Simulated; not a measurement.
## Nudged elastic band of GeH$_{4}$ClF

GeH$_{4}$ClF, computed with RKS PBE0/def2-SVP.

It belongs to a series of runs on one base structure; here: band between the two ends. Figures and captions count atoms from 1; the log counts them from 0 in places.

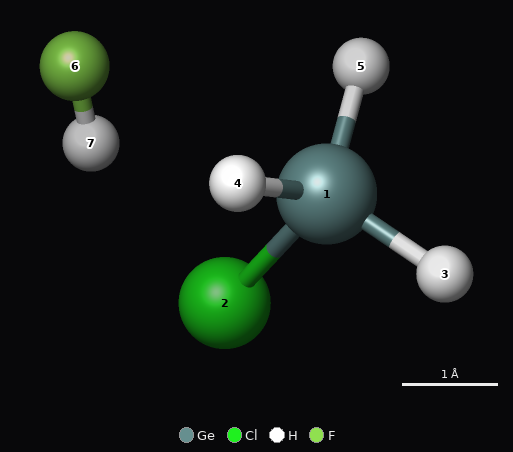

**Figure 1.** The structure as given in the input (ball-and-stick view, seen at a tilt; atoms are numbered from 1 in the order of the input). Sticks mark near contacts. Bond lengths as drawn: Cl–Ge 2.20 Å, F–H 0.93 Å and Ge–H 1.53 Å.

## The input
```yaml
crystal:
  periodic: [false, false, false]
  atoms:
    - { symbol: Ge, position_ang: [0.25545, 0.0, -0.08343] }
    - { symbol: Cl, position_ang: [0.199763, 0.0, 2.112001] }
    - { symbol: H, position_ang: [1.750217, 0.0, -0.432307] }
    - { symbol: H, position_ang: [-0.440486, 1.281924, -0.541306] }
    - { symbol: H, position_ang: [-0.440486, -1.281924, -0.541306] }
    - { symbol: F, position_ang: [-2.635829, 0.0, 1.118585] }
    - { symbol: H, position_ang: [-1.971128, 0.0, 1.770962] }
basis:
  gaussian: { orbitals: def2-SVP }
hamiltonian:
  xc: pbe0
neb:
  order_check: false
  images: 7
  f_tol: 0.03
  max_iterations: 60
  final_atoms:
    - { symbol: Ge, position_ang: [-0.30674367, 0.0, -0.54873332] }
    - { symbol: Cl, position_ang: [-0.27361113, 0.0, 3.41109151] }
    - { symbol: H, position_ang: [0.98270578, 0.0, 0.27600039] }
    - { symbol: H, position_ang: [-0.50276528, 1.277529, -1.37242935] }
    - { symbol: H, position_ang: [-0.50276528, -1.277529, -1.37242935] }
    - { symbol: F, position_ang: [-1.6209933, 0.0, 0.63358782] }
    - { symbol: H, position_ang: [-1.05832611, 0.0, 2.37611132] }
  initial_path:
    images:
      - { positions_ang: [[0.25545, 0.0, -0.08343], [0.199763, 0.0, 2.112001], [1.750217, 0.0, -0.432307], [-0.440486, 1.281924, -0.541306], [-0.440486, -1.281924, -0.541306], [-2.635829, 0.0, 1.118585], [-1.971128, 0.0, 1.770962]] }
      - { positions_ang: [[0.19571501, 0.0, -0.0584515], [0.13176143, 0.0, 2.23023851], [1.68642897, 0.0, -0.43646341], [-0.50417146, 1.277643, -0.53713404], [-0.50417146, -1.277643, -0.53713404], [-2.44760399, 0.0, 0.98281913], [-1.84045749, 0.0, 1.75932436]] }
      - { positions_ang: [[0.13598003, 0.0, -0.033473], [0.06375986, 0.0, 2.34847602], [1.62264094, 0.0, -0.44061982], [-0.56785693, 1.273362, -0.53296209], [-0.56785693, -1.273362, -0.53296209], [-2.25937897, 0.0, 0.84705326], [-1.70978699, 0.0, 1.74768671]] }
      - { positions_ang: [[0.07624504, 0.0, -0.00849449], [-0.00424172, 0.0, 2.46671352], [1.55885291, 0.0, -0.44477623], [-0.63154239, 1.269081, -0.52879013], [-0.63154239, -1.269081, -0.52879013], [-2.07115396, 0.0, 0.7112874], [-1.57911648, 0.0, 1.73604907]] }
      - { positions_ang: [[0.01651006, 0.0, 0.01648401], [-0.07224329, 0.0, 2.58495103], [1.49506487, 0.0, -0.44893264], [-0.69522786, 1.2648, -0.52461818], [-0.69522786, -1.2648, -0.52461818], [-1.88292895, 0.0, 0.57552153], [-1.44844598, 0.0, 1.72441143]] }
      - { positions_ang: [[-0.06430337, 0.0, -0.12482032], [-0.12258525, 0.0, 2.79148615], [1.3669751, 0.0, -0.26769938], [-0.64711221, 1.26798225, -0.73657097], [-0.64711221, -1.26798225, -0.73657097], [-1.81744504, 0.0, 0.5900381], [-1.35091601, 0.0, 1.8873364]] }
      - { positions_ang: [[-0.14511681, 0.0, -0.26612466], [-0.17292721, 0.0, 2.99802127], [1.23888533, 0.0, -0.08646613], [-0.59899657, 1.2711645, -0.94852377], [-0.59899657, -1.2711645, -0.94852377], [-1.75196113, 0.0, 0.60455467], [-1.25338604, 0.0, 2.05026137]] }
      - { positions_ang: [[-0.22593024, 0.0, -0.40742899], [-0.22326917, 0.0, 3.20455639], [1.11079555, 0.0, 0.09476713], [-0.55088092, 1.27434675, -1.16047656], [-0.55088092, -1.27434675, -1.16047656], [-1.68647721, 0.0, 0.61907125], [-1.15585607, 0.0, 2.21318634]] }
      - { positions_ang: [[-0.30674367, 0.0, -0.54873332], [-0.27361113, 0.0, 3.41109151], [0.98270578, 0.0, 0.27600039], [-0.50276528, 1.277529, -1.37242935], [-0.50276528, -1.277529, -1.37242935], [-1.6209933, 0.0, 0.63358782], [-1.05832611, 0.0, 2.37611132]] }
```

Machine: 2 threads of Arm Neoverse V1, 24 GiB of memory available, shared host.

Command:
```bash
dft run input.yaml --threads 2 --pin off --max-ram 3072MiB --backend cpu --events-out ev --progress --plain --runs-dir out
```

## The program's output
```
Engine: dft, aarch64-unknown-linux-gnu
Functional definition: PBE0
  parameter a = 0.25
  parameter kappa = 0.804
  parameter beta = 0.06672455060314922
  exchange = (1 - a)*pbe_x(kappa = kappa, mu = beta*pi^2/3) + a*exact_x
  correlation = pbe_c(beta = beta)
873 factors; integrals over basis functions are off by at most 3.6e-4 eV
mean field evaluation 1: about -71795.2597 eV, gradient 3.2e1 eV
mean field evaluation 2: about -71794.5720 eV, gradient 4.0e1 eV
mean field evaluation 4: about -71796.7197 eV, gradient 7.8e-1 eV
mean field evaluation 8: about -71796.7324 eV, gradient 1.2e-2 eV
mean field -71796.73240897 eV, -2638.4812504567 hartree, gradient 5.2e-5 eV, S^2 0.000000; 0 other end points of the search recorded, 0 dependent functions left out
the calculation of the forces begins
reference -71796.73243088 eV, -2638.4812512618 hartree; 31, 31 occupied and 53, 53 virtual orbitals, 873 factors
877 factors; integrals over basis functions are off by at most 1.4e-3 eV
mean field evaluation 16: about -71793.1223 eV, gradient 4.9e1 eV
mean field -71796.56268445 eV, -2638.4750131954 hartree, gradient 6.1e-5 eV, S^2 0.000000; 0 other end points of the search recorded, 0 dependent functions left out
[... from here on the field's lines of each further geometry are left out, up to the last ...]
NEB iter   1: max|band force component| = 4.124e0 eV/Å  barrier→ = 2.2459 eV  barrier← = 2.0761 eV  Δτ_max = 0.2000 Å  (235 SCF iters)
NEB iter   2: max|band force component| = 2.512e0 eV/Å  barrier→ = 1.3703 eV  barrier← = 1.2006 eV  Δτ_max = 0.1997 Å  (208 SCF iters)
NEB iter   3: max|band force component| = 5.961e-1 eV/Å  barrier→ = 1.1107 eV  barrier← = 0.9410 eV  Δτ_max = 0.2000 Å  (202 SCF iters)
NEB iter   4: max|band force component| = 5.755e-1 eV/Å  barrier→ = 1.2053 eV  barrier← = 1.0355 eV  Δτ_max = 0.0388 Å  (199 SCF iters)
NEB iter   5: max|band force component| = 3.367e-1 eV/Å  barrier→ = 1.2045 eV  barrier← = 1.0347 eV  CI = image 4  Δτ_max = 0.0508 Å  (205 SCF iters)
NEB iter   6: max|band force component| = 2.060e-1 eV/Å  barrier→ = 1.1812 eV  barrier← = 1.0115 eV  CI = image 4  Δτ_max = 0.0501 Å  (195 SCF iters)
NEB iter   7: max|band force component| = 6.356e-2 eV/Å  barrier→ = 1.1778 eV  barrier← = 1.0081 eV  CI = image 4  Δτ_max = 0.0176 Å  (188 SCF iters)
the calculation of the forces begins
reference -71796.52258010 eV, -2638.4735393880 hartree; 31, 31 occupied and 53, 53 virtual orbitals, 877 factors
875 factors; integrals over basis functions are off by at most 9.4e-4 eV
mean field evaluation 608: about -71795.5470 eV, gradient 1.8e-1 eV
mean field -71795.55585169 eV, -2638.4380127741 hartree, gradient 2.6e-5 eV, S^2 0.000000; 1 other end points of the search recorded, 0 dependent functions left out
the calculation of the forces begins
reference -71795.55587431 eV, -2638.4380136053 hartree; 31, 31 occupied and 53, 53 virtual orbitals, 875 factors
NEB iter   8: max|band force component| = 2.284e-2 eV/Å  barrier→ = 1.1766 eV  barrier← = 1.0068 eV  CI = image 4  Δτ_max = 0.0000 Å  (350 SCF iters)
```

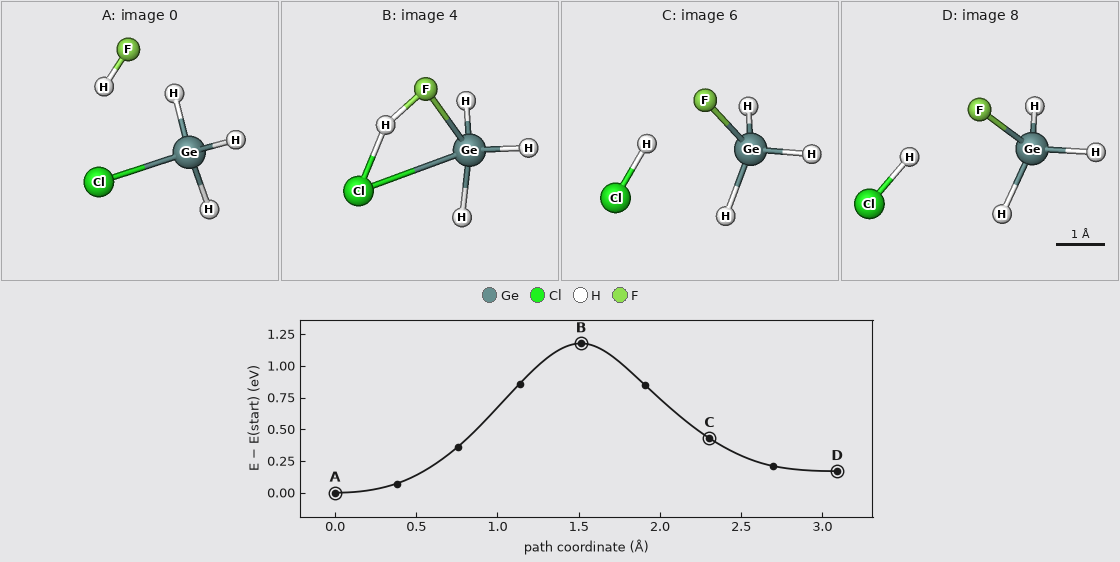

**Figure 2.** Images of the last band (counted from 0; ball-and-stick, seen at a tilt) above the energy along the path; the line is a cubic interpolation that uses the forces. The highest image is number 4, 1.177 eV above the start and 1.007 eV above the end (the climbing image); the end lies 0.170 eV above the start. The path is 3.09 Å long. The band converged in 8 iterations.

```
Total energy: -71795.55587431 eV, -2638.4380136053 hartree
Atom 0 at    -0.193172    -0.000000    -0.165841 Å, force     0.014990    -0.000000     0.014855 eV/Å
Atom 1 at     0.040022     0.000000     2.530784 Å, force    -0.004479    -0.000000    -0.000827 eV/Å
Atom 2 at     1.326835    -0.000000     0.049540 Å, force    -0.005969    -0.000000     0.003326 eV/Å
Atom 3 at    -0.613644     1.301965    -0.852768 Å, force    -0.006780     0.015158    -0.007132 eV/Å
Atom 4 at    -0.613644    -1.301965    -0.852768 Å, force    -0.006780    -0.015158    -0.007132 eV/Å
Atom 5 at    -1.903704    -0.000000     0.854307 Å, force    -0.006229     0.000000    -0.010053 eV/Å
Atom 6 at    -1.325192     0.000000     1.839945 Å, force     0.015246     0.000000     0.006964 eV/Å
Dipole moment:     0.055321    -0.000000    -0.515317 e Å
this run last wrote the band of iteration 8 to [file]
```

## The last band as extended XYZ (Å, eV, eV/Å)
```
7
Properties=species:S:1:pos:R:3:forces:R:3 image=0 energy=-71796.73241
Ge    0.2555    0.0000   -0.0834    0.0127   0.0000   0.0109
Cl    0.1998    0.0000    2.1120    0.0101   0.0000   0.0035
H     1.7502    0.0000   -0.4323   -0.0113   0.0000   0.0003
H    -0.4405    1.2819   -0.5413   -0.0053  -0.0045   0.0000
H    -0.4405   -1.2819   -0.5413   -0.0053   0.0045   0.0000
F    -2.6358    0.0000    1.1186   -0.0004   0.0000   0.0050
H    -1.9711    0.0000    1.7710   -0.0005   0.0000  -0.0197
7
Properties=species:S:1:pos:R:3:forces:R:3 image=1 energy=-71796.66066
Ge    0.1507    0.0000   -0.0538    0.1406   0.0000  -0.0055
Cl    0.1812    0.0000    2.1632    0.0364   0.0000  -0.0885
H     1.6574    0.0000   -0.3082    0.1273   0.0000  -0.1890
H    -0.5242    1.2752   -0.5655    0.0538   0.0041   0.1185
H    -0.5242   -1.2752   -0.5655    0.0538  -0.0041   0.1185
F    -2.4150    0.0000    1.0090   -0.2337   0.0000   0.0561
H    -1.8084    0.0000    1.7241   -0.1781   0.0000  -0.0100
7
Properties=species:S:1:pos:R:3:forces:R:3 image=2 energy=-71796.36866
Ge    0.0332    0.0000   -0.0475    0.3320   0.0000   0.1054
Cl    0.1510    0.0000    2.2370    0.1430   0.0000  -0.3946
H     1.5511    0.0000   -0.1498    0.3379   0.0000  -0.3619
H    -0.5697    1.2727   -0.6653    0.0736  -0.0294   0.2995
H    -0.5697   -1.2727   -0.6653    0.0736   0.0294   0.2995
F    -2.2191    0.0000    0.9615   -0.5093   0.0000   0.1251
H    -1.6592    0.0000    1.7326   -0.4509   0.0000  -0.0731
7
Properties=species:S:1:pos:R:3:forces:R:3 image=3 energy=-71795.87307
Ge   -0.0841    0.0000   -0.0831    0.3722   0.0000   0.2960
Cl    0.1058    0.0000    2.3710    0.2685   0.0000  -0.5874
H     1.4358    0.0000   -0.0289    0.3941   0.0000  -0.3080
H    -0.5970    1.2829   -0.7681    0.0397  -0.0699   0.3066
H    -0.5970   -1.2829   -0.7681    0.0397   0.0699   0.3066
F    -2.0436    0.0000    0.9202   -0.4922   0.0000   0.2583
H    -1.5023    0.0000    1.7602   -0.6220   0.0000  -0.2721
7
Properties=species:S:1:pos:R:3:forces:R:3 image=4 energy=-71795.55585
Ge   -0.1932    0.0000   -0.1658    0.0150   0.0000   0.0149
Cl    0.0400    0.0000    2.5308   -0.0045   0.0000  -0.0008
H     1.3268    0.0000    0.0495   -0.0060   0.0000   0.0033
H    -0.6136    1.3020   -0.8528   -0.0068   0.0152  -0.0071
H    -0.6136   -1.3020   -0.8528   -0.0068  -0.0152  -0.0071
F    -1.9037    0.0000    0.8543   -0.0062   0.0000  -0.0101
H    -1.3252    0.0000    1.8399    0.0152   0.0000   0.0070
7
Properties=species:S:1:pos:R:3:forces:R:3 image=5 energy=-71795.88690
Ge   -0.2692    0.0000   -0.2693   -0.2433   0.0000  -0.3273
Cl   -0.0375    0.0000    2.7036   -0.1353   0.0000   0.5171
H     1.2158    0.0000    0.1571   -0.3707   0.0000   0.2426
H    -0.5843    1.3214   -0.9557    0.0218   0.0715  -0.3227
H    -0.5843   -1.3214   -0.9557    0.0218  -0.0715  -0.3227
F    -1.8217    0.0000    0.7327    0.2664   0.0000  -0.2969
H    -1.2013    0.0000    1.9905    0.4392   0.0000   0.5099
7
Properties=species:S:1:pos:R:3:forces:R:3 image=6 energy=-71796.30261
Ge   -0.3042    0.0000   -0.3770   -0.1067   0.0000  -0.2403
Cl   -0.0821    0.0000    2.9113   -0.0151   0.0000   0.4256
H     1.0854    0.0000    0.2764   -0.2743   0.0000   0.1987
H    -0.5473    1.3207   -1.0990    0.0258  -0.0029  -0.3029
H    -0.5473   -1.3207   -1.0990    0.0258   0.0029  -0.3029
F    -1.7539    0.0000    0.6774    0.1471   0.0000  -0.0753
H    -1.1330    0.0000    2.1132    0.1975   0.0000   0.2972
7
Properties=species:S:1:pos:R:3:forces:R:3 image=7 energy=-71796.52256
Ge   -0.3189    0.0000   -0.4659   -0.0265   0.0000  -0.0647
Cl   -0.1371    0.0000    3.1415   -0.0136   0.0000   0.1600
H     0.9721    0.0000    0.3567   -0.0794   0.0000   0.0437
H    -0.5091    1.2953   -1.2570    0.0103  -0.0184  -0.1136
H    -0.5091   -1.2953   -1.2570    0.0103   0.0184  -0.1136
F    -1.7014    0.0000    0.6462    0.0420   0.0000  -0.0131
H    -1.0791    0.0000    2.2386    0.0569   0.0000   0.1012
7
Properties=species:S:1:pos:R:3:forces:R:3 image=8 energy=-71796.56268
Ge   -0.3067    0.0000   -0.5487   -0.0149   0.0000  -0.0096
Cl   -0.2736    0.0000    3.4111   -0.0086   0.0000  -0.0106
H     0.9827    0.0000    0.2760    0.0128   0.0000  -0.0001
H    -0.5028    1.2775   -1.3724    0.0009  -0.0016   0.0041
H    -0.5028   -1.2775   -1.3724    0.0009   0.0016   0.0041
F    -1.6210    0.0000    0.6336    0.0088   0.0000   0.0057
H    -1.0583    0.0000    2.3761    0.0001   0.0000   0.0063
```

## Key numbers

| quantity | value |
| --- | --- |
| outcome | converged |
| highest image above the start | 1.177 eV |
| highest image above the end | 1.007 eV |
| wall time | 1.7 min (CPU time 3.3 min) |
| peak memory | 0.17 GiB |

## Remarks

Whether the highest image is a saddle point, and of what order, was not checked.
